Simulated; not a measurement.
## Geometry relaxation, with input and output: BH₃ClO₂F (part 2 of 2)

Continued. System: BH₃ClO₂F. Method: RKS r2SCAN-D4/def2-SVP. The input holds or restrains some coordinates. It belongs to a series of runs on one base structure; here: pulled along the bonds that form and break, towards end A.

Trajectory as extended XYZ, continued:
```
8
Properties=species:S:1:pos:R:3:forces:R:3 step=6 energy=-20048.95669
B    -0.0671   -0.2681   -0.1153    0.0784   0.2358  -1.4572
F    -0.1394   -0.4241    1.2113   -0.1681  -0.3532   0.6211
O     1.1646   -0.0587   -0.7019   -0.5445  -0.5006   0.1625
H     1.6720   -0.8867   -0.7320   -0.0443   0.4044   0.0333
O    -1.2196   -0.3637   -0.8688    0.3032  -0.7732   1.0474
H    -1.8946   -0.8675   -0.3566    0.4070   0.8173  -0.4236
Cl    0.1937    2.5886    0.9500   -0.0180  -0.8851   0.9954
H     0.2277    1.5961    1.8485   -0.0136   1.0545  -0.9789
8
Properties=species:S:1:pos:R:3:forces:R:3 step=7 energy=-20049.00915
B    -0.0430   -0.2699   -0.1381    0.4451  -0.2322   0.4071
F    -0.1115   -0.4757    1.1943   -0.1418  -0.1705   0.6372
O     1.1581   -0.0849   -0.7036    1.1587  -0.3873  -0.6074
H     1.6881   -0.9039   -0.7064   -0.1613   0.6372   0.0864
O    -1.1545   -0.3680   -0.8582   -2.2164  -0.7001   0.4178
H    -1.8963   -0.6956   -0.2740    0.9416   0.7332  -0.9628
Cl    0.0594    2.5817    0.9496    0.1658  -1.0543   0.9713
H     0.2371    1.5320    1.7715   -0.1918   1.1740  -0.9497
8
Properties=species:S:1:pos:R:3:forces:R:3 step=8 energy=-20049.21395
B    -0.0186   -0.3168   -0.1566   -0.0920  -0.0472  -0.7000
F    -0.0285   -0.5509    1.1657    0.1000  -0.2209   0.7586
O     1.1584   -0.1471   -0.8125    0.1666  -0.6474  -0.0808
H     1.7881   -0.8521   -0.5749   -0.1172   0.6113   0.0391
O    -1.1969   -0.3415   -0.8178   -0.1603   0.0342   0.0587
H    -1.9386   -0.5088   -0.2172    0.1173   0.1565  -0.1342
Cl   -0.0302    2.5466    0.9394    0.1901  -0.8347   0.7368
H     0.2037    1.4864    1.7091   -0.2046   0.9481  -0.6782
8
Properties=species:S:1:pos:R:3:forces:R:3 step=9 energy=-20049.32593
B     0.0000   -0.3620   -0.1696   -0.2174  -0.0017  -1.0284
F     0.0512   -0.6098    1.1490    0.1233  -0.1483   0.7056
O     1.1471   -0.2474   -0.8926    0.1731  -0.7247   0.3494
H     1.8554   -0.7891   -0.4907   -0.3090   0.6212  -0.1930
O    -1.2066   -0.3085   -0.7876    0.1591   0.1240   0.1428
H    -1.9421   -0.3169   -0.1610    0.0769   0.0179  -0.0661
Cl   -0.1306    2.5035    0.9194    0.2458  -0.7985   0.7006
H     0.1631    1.4457    1.6683   -0.2519   0.9101  -0.6109
8
Properties=species:S:1:pos:R:3:forces:R:3 step=10 energy=-20049.19662 accepted=F
B    -0.0029   -0.4244   -0.2080   -0.3252   0.1513  -1.0375
F     0.1089   -0.6195    1.1197    0.1218  -0.0942   0.5373
O     1.1128   -0.3850   -0.9926    2.3267  -1.0818   2.4458
H     1.9291   -0.6507   -0.3765   -2.5393   0.9338  -2.1204
O    -1.2314   -0.3104   -0.7811   -0.5893   0.2159   0.9191
H    -1.9561   -0.1587   -0.1218    1.0198  -0.2667  -0.8242
Cl   -0.1716    2.4381    0.8944    0.2962  -0.7989   0.8195
H     0.1484    1.4262    1.7010   -0.3107   0.9406  -0.7394
8
Properties=species:S:1:pos:R:3:forces:R:3 step=11 energy=-20049.36292
B     0.0020   -0.3893   -0.1901   -0.1921   0.1392  -0.9729
F     0.0839   -0.6025    1.1348    0.1081  -0.1764   0.6319
O     1.1346   -0.3244   -0.9418    0.5254  -0.7816   0.7615
H     1.8815   -0.7378   -0.4455   -0.6729   0.6491  -0.5628
O    -1.2133   -0.2884   -0.7828    0.0265   0.0226   0.2287
H    -1.9387   -0.2517   -0.1411    0.2119   0.0021  -0.1708
Cl   -0.1619    2.4682    0.9064    0.2830  -0.7873   0.7834
H     0.1493    1.4416    1.6951   -0.2900   0.9323  -0.6990
8
Properties=species:S:1:pos:R:3:forces:R:3 step=12 energy=-20049.38620
B    -0.0044   -0.3877   -0.2061   -0.0797  -0.3104  -0.9632
F     0.0911   -0.5812    1.1208    0.1181  -0.0240   0.6975
O     1.1177   -0.3975   -0.9742    0.4976  -0.3177   0.8143
H     1.8863   -0.6645   -0.4211   -0.5998   0.3604  -0.6011
O    -1.2221   -0.3226   -0.7912   -0.1391   0.1978   0.1879
H    -1.9401   -0.2408   -0.1450    0.2100  -0.0413  -0.1937
Cl   -0.1171    2.4646    0.9131    0.2296  -0.8317   0.8362
H     0.1259    1.4453    1.7389   -0.2366   0.9670  -0.7779
8
Properties=species:S:1:pos:R:3:forces:R:3 step=13 energy=-20049.39897
B    -0.0055   -0.4245   -0.1674   -0.1888  -0.0711  -0.9461
F     0.0881   -0.5651    1.1609    0.0684  -0.1075   0.7831
O     1.0898   -0.4714   -0.9559    0.1312   0.0029  -0.1647
H     1.9384   -0.5843   -0.5171   -0.1028   0.0081   0.1824
O    -1.2085   -0.3152   -0.7788   -0.0158   0.0120  -0.0122
H    -1.9685   -0.2301   -0.1942    0.1026  -0.0210   0.1108
Cl   -0.0493    2.4461    0.9007    0.0878  -0.6822   0.8302
H     0.0527    1.4603    1.7871   -0.0826   0.8587  -0.7835
8
Properties=species:S:1:pos:R:3:forces:R:3 step=14 energy=-20049.41991
B    -0.0230   -0.4192   -0.1980   -0.0178  -0.0681  -0.7075
F     0.0655   -0.5791    1.1342    0.0375  -0.0983   0.6709
O     1.0962   -0.4396   -0.9571   -0.0040  -0.0038  -0.0154
H     1.9014   -0.5417   -0.4377   -0.0221   0.0093   0.0138
O    -1.2311   -0.3156   -0.7939   -0.0130   0.0029  -0.0229
H    -1.9604   -0.2833   -0.1652    0.0131  -0.0034   0.0109
Cl    0.0036    2.4479    0.8903    0.0759  -0.7294   0.8355
H     0.0851    1.4461    1.7626   -0.0696   0.8910  -0.7855
```

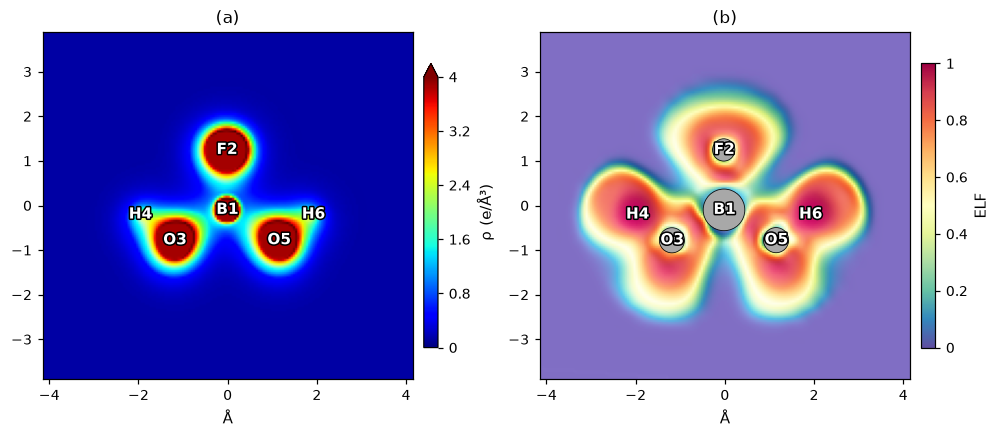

*(a) total electron density; (b) electron localisation function on the plane of atoms B1, O3 and H4. Grey discs, where drawn, cover atomic cores.*

Atoms in the plane: B, F, O and H. B–O (1.35 Å): ρ is about 2.2 e/Å³ halfway; the ELF peaks at about 0.90 between the atoms (a shared but strongly polarised pair).

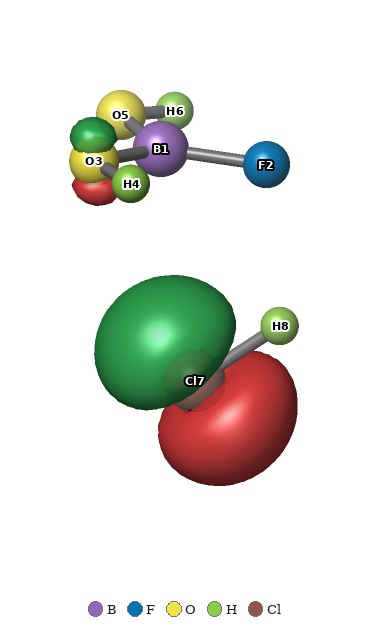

*One frontier orbital at ±0.2 Å⁻³ᐟ² (green and red are the two phases), seen at an oblique angle.*

The HOMO−1, at −8.08 eV.

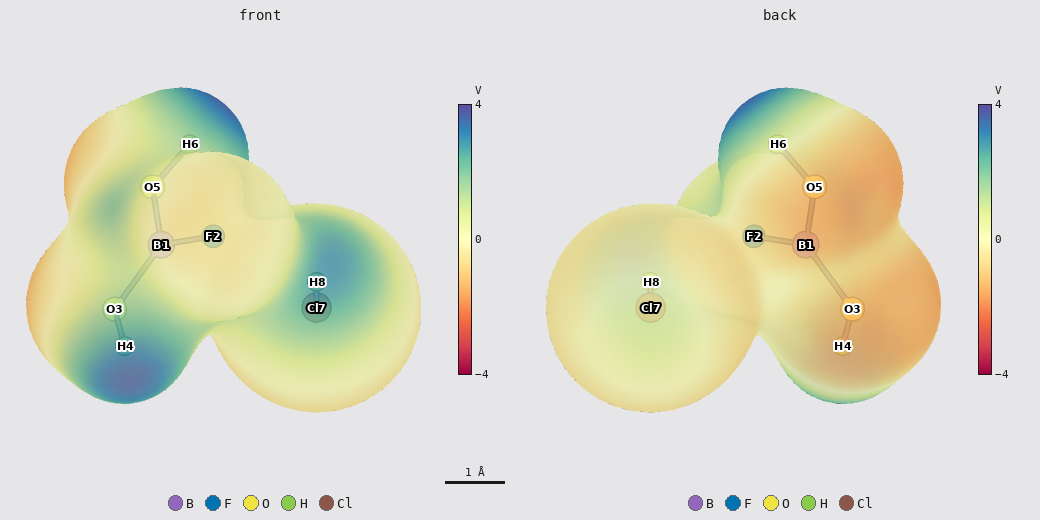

*The molecular electrostatic potential painted on the density surface at 0.004 e/bohr³, seen at a tilt and from behind; the colour scale runs from red (negative) to blue (positive).*

This output came from the following input.

Input:
```yaml
crystal:
  periodic: [false, false, false]
  atoms:
    - { symbol: B, position_ang: [0.0, 0.0, 0.0] }
    - { symbol: F, position_ang: [0.0, 0.0, 1.67] }
    - { symbol: O, position_ang: [1.2211, 0.0, -0.705] }
    - { symbol: H, position_ang: [1.5209, -0.9519, -0.8599] }
    - { symbol: O, position_ang: [-1.2211, 0.0, -0.705] }
    - { symbol: H, position_ang: [-1.7308, -0.8467, -0.4965] }
    - { symbol: Cl, position_ang: [0.0968, 2.0475, 0.6811] }
    - { symbol: H, position_ang: [0.0504, 1.0668, 1.6505] }
basis:
  gaussian: { orbitals: def2-SVP }
hamiltonian:
  xc: r2scan
  dispersion: d4
relax:
  f_tol: 0.15
  max_steps: 25
  restrain:
    - { distance: [0, 6], at: 3.06, k: 30.0 }
    - { distance: [7, 1], at: 2.12, k: 30.0 }
    - { distance: [0, 1], at: 1.32, k: 30.0 }
    - { distance: [7, 6], at: 1.37, k: 30.0 }
output:
  orbitals: {}
```

Run as:
```bash
dft run input.yaml --threads 2 --pin off --max-ram 3072MiB --backend cpu --events-out ev --progress --plain --runs-dir out
```

Key numbers:

```csv
quantity,value
outcome,converged under the restraints of the input
total energy,−20049.4199 eV
mean-field energy,−20049.3859 eV
"largest force (length of the vector) at the end, held atoms and coordinates included",1.190 eV/Å
hardware,"2 threads of AMD EPYC (Zen 3), 32 GiB of memory available, shared host"
wall time,35 s (CPU time 68 s)
peak memory,0.17 GiB
```
